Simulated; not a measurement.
# What InH (model cell, started as zinc blende) distorts into, part 3 of 3

Wanted: the energy along a soft mode of InH (model cell, started as zinc blende) and the structure at the end.

DFT PBEsol, scalar-relativistic, plane waves, PAW.

So far. Step 5 (Energy along the mode, all amplitudes (two of the runs …): The lowest of the steps tried is at 0.32 Å, 32.6 meV/atom below the parent; the bottom of the well need not coincide with a step. Step 7 (The new phase in its own primitive cell): The largest force component left is 0.44 meV/Å and the pressure is -0.008 GPa, within the tolerances set. The cell now holds 15.74 Å³/atom. The relaxed cell has a = 3.559, c = 17.214 Å (conventional setting).

The structure was built from a prototype and need not be the compound's stable phase.

## 8. Modes of the new phase

A relaxed structure may still be a saddle point, so its zone-centre modes are computed. No field response is asked, since the mesh shows no gap.

Input file input.yaml:

```yaml
crystal:
  lattice:
    - [1.7795285599, 1.0274112931, 5.7378688327]
    - [-1.7795285599, 1.0274112931, 5.7378688327]
    - [0.0, -2.0548225862, 5.7378688327]
  atoms:
    - { symbol: In, position: [0.021111997, 0.021111997, 0.021111997] }
    - { symbol: In, position: [0.5055625891, 0.5055625891, 0.5055625891] }
    - { symbol: H, position: [0.327214151, 0.327214151, 0.327214151] }
    - { symbol: H, position: [0.8961112629, 0.8961112629, 0.8961112629] }
kpoints:
  mp_grid: { grid: [12, 12, 12] }
hamiltonian:
  xc: pbesol
scf:
  occupations: { method: methfessel_paxton, width: 0.15 }
output:
  eigenvalues: true
phonons:
  method: dfpt
```

Run with:

```sh
$ dft run input.yaml --threads 4 --pin off --max-ram 7168MiB --backend cpu --events-out ev --progress --plain --runs-dir out
```

Numbers of over 12 decimals in the logs are rounded to 6 here.

The program printed:

```text
[...]
Crystal: 4 atoms, lattice volume = 62.944 Å³
Basis set: ecut = 420 eV, 1219 PW (Γ), exchange–correlation on 90×90×90 points (8 copies of the dense FFT grid, shifted against one another)
Bands: 18, of which v1, the nominal top of the filled ones, is band 14 counted from 1 (13 counted from 0)
Symmetry: 6 space group operations
k-points: 476 of 1728 (irreducible under 2 space group operations, time reversal used)
[...]
SCF iter   1: F=—  HF=-11080.675993 eV  |F-HF|=—  |Δ(HF+E_count)|=         —  Δρ=6.95e-3  dr2=4.50e-2  ethr=1.77e-3  ⟨swp⟩=5.5  Hψ=41206  notcnv=0
[...]
SCF iter  11: F=-11080.659744 eV  HF=-11080.659744 eV  |F-HF|=1.82e-12  |Δ(HF+E_count)|=  7.28e-12  S|Δr|=    0.00e0  Δρ=6.35e-8  dr2=3.39e-12  ethr=1.00e-12  ⟨swp⟩=6.7  Hψ=35035  notcnv=0
SCF 1 converged in 11 iterations: F = -11080.659744 eV  dr2 = 3.39e-12
[...]
DFPT response loops at Γ: preconditioner auto → Kerker (q_TF=auto, 2.384 Å⁻¹) (partly filled bands, converged f_vac=0.000); β = 1.00, the filter's whole step (`scf.mixing.beta` (0.50) is not read by the response loops under this deck's `scf.mixing.preconditioner`; to damp them name `kerker` or `kerker_dos`, under which they read `scf.mixing.beta`, and type it under 1.00, their step now; both keys bind the ground state too); Broyden in place of MSR1
SCF converged after 11 iterations
[...]
Free energy (F): -11080.659744 eV
[...]
Internal energy: -11080.660324 eV  (E = F + TS)
E sigma→0 (E₀):  -11080.659889 eV
Entropy (-TS):   0.000580 eV (0.145 meV/atom)
Fermi energy:    8.492119 eV
[...]
--- Band table (eV; the first three rows and the last of 476) ---
  k-point 0: bands = [... 10 lower, -1.6936, 2.3697, 4.1461, 11.2807, 13.8397, 14.7935, 14.7935, 16.7174]
  k-point 1: bands = [... 10 lower, -1.5772, 2.4305, 4.3047, 10.8751, 13.3776, 14.1852, 14.4637, 15.9606]
  k-point 2: bands = [... 10 lower, -1.2270, 2.6247, 4.7548, 9.6930, 12.2141, 13.1132, 13.7955, 15.0566]
  k-point 475: bands = [... 10 lower, -0.8369, -0.1087, 7.6345, 10.4179, 13.3088, 13.9760, 15.2873, 15.2873]
--- Phonons (Γ-DFPT): 8 representative perturbations + reference, on 476 of 1728 k-points (Σ response iterations 28) ---
  k mesh reduced under 2 symmetry operations, with k and −k counted as one. Each operation leaves every solved perturbation unchanged. A smaller set is not used because it would not reduce the number of displacements times k-points to solve
  ASR residual: 1.824e-5 → 0.000e0 eV/Å²; symmetrization residual: 1.080e-6 eV/Å²
  ASR residual per site (eV/Å²): 1.09e-5 8.99e-6 1.82e-5 1.31e-5
  Γ frequencies (cm⁻¹): 0.00 0.00 0.00 15.28 15.28 106.93 234.55 234.55 278.38 620.53 620.53 745.51
  non-analytic LO–TO correction: not included (Born effective charges unavailable; polar crystals: no LO–TO splitting at Γ)
```

It took 8 min on 4 threads of Arm Neoverse N1, shared host; peak memory 2.1 GiB; 29 min of CPU time.

Numbers from this step:

```
sum-rule residual before enforcement                    : 1.82e-5 eV/Å²
point group                                             : 3m
highest optical mode at the zone centre (no LO-TO term) : 745.5 cm⁻¹
lowest optical zone-centre mode                         : 15.28 cm⁻¹
```

Patterns of degenerate modes are one choice out of their space. Modes at Γ, with each element's share of the kinetic energy:

| mode | frequency (cm⁻¹) | symmetry | In % | H % |
| --- | --- | --- | --- | --- |
| 1 | 0.0 | acoustic | 99 | 1 |
| 2 | 0.0 | acoustic | 99 | 1 |
| 3 | 0.0 | acoustic | 99 | 1 |
| 4 | 15.3 | E | 99 | 1 |
| 5 | 15.3 | E | 99 | 1 |
| 6 | 106.9 | A1 | 100 | 0 |
| 7 | 234.6 | E | 1 | 99 |
| 8 | 234.6 | E | 1 | 99 |
| 9 | 278.4 | A1 | 1 | 99 |
| 10 | 620.5 | E | 1 | 99 |
| 11 | 620.5 | E | 1 | 99 |
| 12 | 745.5 | A1 | 0 | 100 |

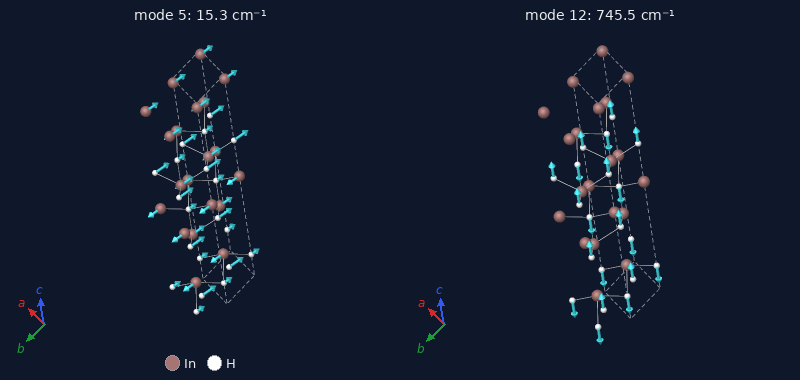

Displacement patterns of modes 5 and 12 at Γ; arrows are exaggerated. Bonds to atoms that aren't drawn are left out. 1×2×1 conventional cells are drawn. Some periodic images of atoms are drawn too.

Before it was imposed, the acoustic sum rule was missed by 1.8e-5 eV/Å². Small misses are needed for a sound result but don't prove that mesh and cutoff are converged. The lowest optical mode is real, 15.3 cm⁻¹.

## 9. The phases reached

The phases reached along the modes that were followed are set side by side.

Energies are those of the first relaxation, on the mesh of the frozen mode; space group, volume and gap are those of the last relaxation. Phases, by row:

| mode frozen in | space group | energy from parent (meV/atom) | volume (Å³/atom) | gap on mesh (eV) | lowest zone-centre optical mode (cm⁻¹) | largest shift (Å) |
| --- | --- | --- | --- | --- | --- | --- |
| parent | F-43m | 0 | 16.42 | 0 | – | – |
| q = (0, -0.5, -0.5), 829i cm⁻¹ | P-4m2 | -68.39 | 17.06 | 0 | -32.9 | 0.557 |
| q = (0, 0, -0.5), 829i cm⁻¹ | R3m | -76.11 | 15.74 | 0 | 15.3 | 0.823 |

## 10. Summary of results

| Item | Value |
| --- | --- |
| unstable mode of the parent | q = (0, 0, -0.5), 829i cm⁻¹ |
| depth at the lowest point sampled | 32.6 meV/atom |
| largest atomic shift at that point | 0.32 Å |
| space group reached (within 0.01 Å) | R3m |
| energy gained over the parent (first relaxation, on the mesh of the frozen mode) | 76.1 meV/atom |
| volume per atom, phase reached | 15.7 Å³ |
| lowest optical zone-centre mode, phase reached | 15.3 cm⁻¹ |
| highest optical mode at the zone centre (no LO-TO term), phase reached | 746 cm⁻¹ |

**Reading.** Along this mode the structure falls into R3m, 76.1 meV/atom below the parent. At the parent's cell the well is 32.57 meV/atom deep on the steps tried, with its lowest point at a shift of 0.32 Å. Relaxing atoms and cell changes the gain by +43.53 meV/atom against the lowest step (energies at zero smearing). The new phase has no imaginary mode at the zone centre of its cell; other wavevectors were not checked. Of the 2 patterns followed to their end from this parent, this one reaches the lowest energy. Each path keeps the symmetry of its pattern, so a lower phase may lie along a pattern not tried. With no gap, or one that is small against the smearing, the frequencies hang on the k mesh and the smearing, most of all near Kohn anomalies. A phonon run warned that its eigensolver left some bands unconverged in a pass. The starting cell was built on a prototype and not taken from a measurement, so the phase need not exist.

[Logs are printed without paths, hosts, clocks, repeated set-up lines and the standing remarks that a program may print on its own settings, such as how far it seeks lower states.]

[Hosts, paths, dates, database ids (printed as entryN), source tags and the programs' standing remarks are cut or masked in the printed files.]
